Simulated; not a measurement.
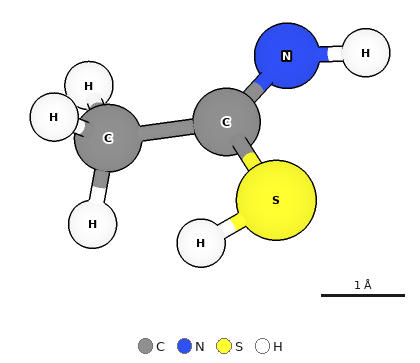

Fig. 1: The input geometry (ball-and-stick view, seen at a tilt). Bond lengths as drawn: C–C 1.49 Å, C–H 1.09 Å, C–N 1.26 Å, C–S 1.78 Å, H–N 1.02 Å and H–S 1.07 Å.

**C2H5NS: single-point calculation**

The run: single-point calculation of C2H5NS, SMILES CC(=N)S. Method and program: CCSD(T)/6-31G**, RHF.

A bond length was changed on purpose from its optimised value.

The input:
```yaml
crystal:
  periodic: [false, false, false]
  atoms:
    - symbol: C
      position_ang: [0.531959, 1.084886, -0.278994]
    - symbol: C
      position_ang: [-0.051541, -0.261114, 0.004906]
    - symbol: N
      position_ang: [0.363759, -1.290814, -0.595094]
    - symbol: S
      position_ang: [-1.349241, -0.329514, 1.222206]
    - symbol: H
      position_ang: [0.961459, 1.516886, 0.628206]
    - symbol: H
      position_ang: [-0.239041, 1.769286, -0.641494]
    - symbol: H
      position_ang: [1.308959, 0.980286, -1.034594]
    - symbol: H
      position_ang: [-0.119541, -2.140214, -0.306994]
    - symbol: H
      position_ang: [-1.380200, 0.716700, 1.459800]
basis:
  gaussian: {orbitals: 6-31G_st__st_.json}
correlation: {method: ccsd_t}
```

Run on 1 thread of AMD EPYC (Zen 5), 24 GiB of memory available, shared host.

Command:
```bash
dft run job.yaml --threads 1 --pin off --max-ram 2610MiB --events-out events.jsonl --progress --plain --runs-dir runs
```

What the program printed:
```
Functional definition: HF
  name "HF"
  exchange = exact_x
  correlation = 0
859 factors; integrals over basis functions are off by at most 9.3e-4 eV
mean field evaluation 1: about -14433.6957 eV, gradient 3.4e1 eV
mean field evaluation 2: about -14433.7616 eV, gradient 3.4e1 eV
mean field evaluation 4: about -14436.7267 eV, gradient 4.0e0 eV
mean field evaluation 8: about -14436.8116 eV, gradient 2.0e-1 eV
mean field evaluation 16: about -14436.7245 eV, gradient 1.3e0 eV
mean field -14436.81184175 eV, -530.5430495619 hartree, gradient 7.6e-6 eV, S^2 0.000000; 0 other end points of the search recorded, 0 dependent functions left out
8 core orbitals not correlated: weight in the atoms' cores, before any rotation towards them, 1.000 or more for the frozen orbitals, at most 0.000 for the correlated occupied ones
reference -14436.81184175 eV, -530.5430495619 hartree; 12, 12 occupied and 69, 69 virtual orbitals, 859 factors
second order -15.56750107 eV of doubles, -0.00000000 eV of singles
cycle   1  -16.15923076 eV  change   -5.9e-1 eV  update   9.1e-2
cycle   2  -16.59255294 eV  change   -4.3e-1 eV  update   2.8e-2
cycle   3  -16.69518133 eV  change   -1.0e-1 eV  update   1.4e-2
cycle   4  -16.69205234 eV  change    3.1e-3 eV  update   3.4e-3
cycle   5  -16.69275251 eV  change   -7.0e-4 eV  update   1.4e-3
cycle   6  -16.69277823 eV  change   -2.6e-5 eV  update   3.9e-4
cycle   7  -16.69260055 eV  change    1.8e-4 eV  update   1.7e-4
cycle   8  -16.69260916 eV  change   -8.6e-6 eV  update   5.4e-5
cycle   9  -16.69259788 eV  change    1.1e-5 eV  update   2.1e-5
perturbative correction -0.57080733 eV, -0.0209767826 hartree
Total energy: -14454.07524697 eV, -531.1774680021 hartree
```

Summary:

| quantity | value |
| --- | --- |
| outcome | converged |
| total energy | −531.177468 hartree |
| SCF energy | −530.543050 hartree |
| MP2 energy | −531.115145 hartree |
| CCSD energy | −531.156491 hartree |
| correlation energy | −0.634418 hartree |
| (T) correction | −0.020977 hartree |
| basis functions | 89 |
| T1 diagnostic | 0.012 |
| SCF solution under orbital rotations | stable |
| wall time | 2.6 s |
| peak memory | 0.31 GiB |
